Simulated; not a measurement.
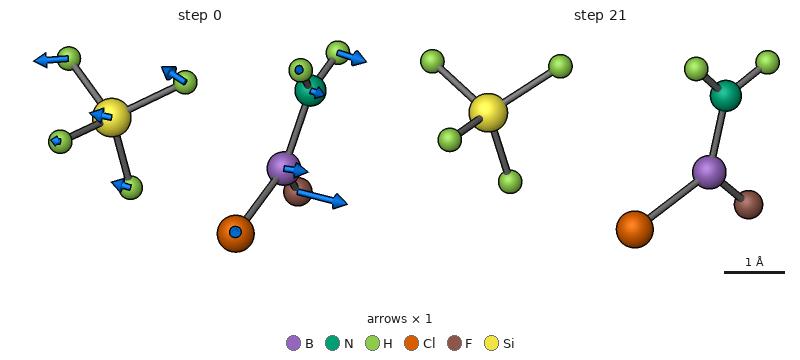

The structure of BSiNH6ClF before (left) and after (right) a relaxation, at one scale. The blue arrows give the displacements, at their true length.

A ball-and-stick model, seen at a tilt.

The run was meant to prepare an end point of a later path (reaction) calculation, from a guessed geometry; whether the relaxed structure still is that end point isn't judged here.

Level of theory: RKS CAM-B3LYP-D4/def2-SVP.

Input file:
```yaml
crystal:
  periodic: [false, false, false]
  atoms:
    - { symbol: B, position_ang: [-0.13844, 0.237019, 0.274418] }
    - { symbol: "N", position_ang: [-0.058367, 0.783809, 1.628281] }
    - { symbol: H, position_ang: [-0.865885, 0.802074, 2.238337] }
    - { symbol: H, position_ang: [0.805693, 1.126727, 2.025458] }
    - { symbol: Cl, position_ang: [1.278332, 0.202143, -0.773273] }
    - { symbol: F, position_ang: [-1.29296, -0.204679, -0.191227] }
    - { symbol: Si, position_ang: [0.638963, -2.740532, 1.009326] }
    - { symbol: H, position_ang: [-0.187019, -2.853296, -0.219553] }
    - { symbol: H, position_ang: [2.079288, -2.844467, 0.654513] }
    - { symbol: H, position_ang: [0.282321, -3.853397, 1.93524] }
    - { symbol: H, position_ang: [0.379174, -1.449701, 1.66528] }
basis:
  gaussian: { orbitals: def2-SVP }
hamiltonian:
  xc: cam_b3lyp
  dispersion: d4
relax:
  f_tol: 0.03
  max_steps: 50
```

Command:
```bash
dft run input.yaml --threads 4 --pin off --max-ram 5120MiB --backend cpu --events-out ev --progress --plain --runs-dir out
```

Question: Describe what moved and what it gained.

Answer: The atom that moves furthest after the best rigid fit is F6 (0.94 Å). Largest moves by element: F 0.94 Å, H 0.62 Å, B 0.44 Å, Si 0.41 Å, N 0.28 Å, Cl 0.25 Å. Some distances before and after: B1–N2 1.462 → 1.387 Å, Si7–H11 1.471 → 1.488 Å, B1–Cl5 1.762 → 1.773 Å, B1–F6 1.321 → 1.326 Å. The energy falls by 0.338 eV in 20 accepted moves (21 points after the start). The largest force component goes from 2.5 to 0.01 eV/Å. The line search rejected the trial step at point 9 of the run, counted from 0. The forces were under the threshold at step 10 (counted from 0), but the run went on from there. Cost: 36 s on 4 threads of Intel(R) Xeon(R) Platinum 8488C (Sapphire Rapids) (shared host), peak memory 0.3 GiB.

Limits of the set-up: the start holds two separate molecules, 2.2 Å apart at their closest, whose relative position is a soft coordinate.
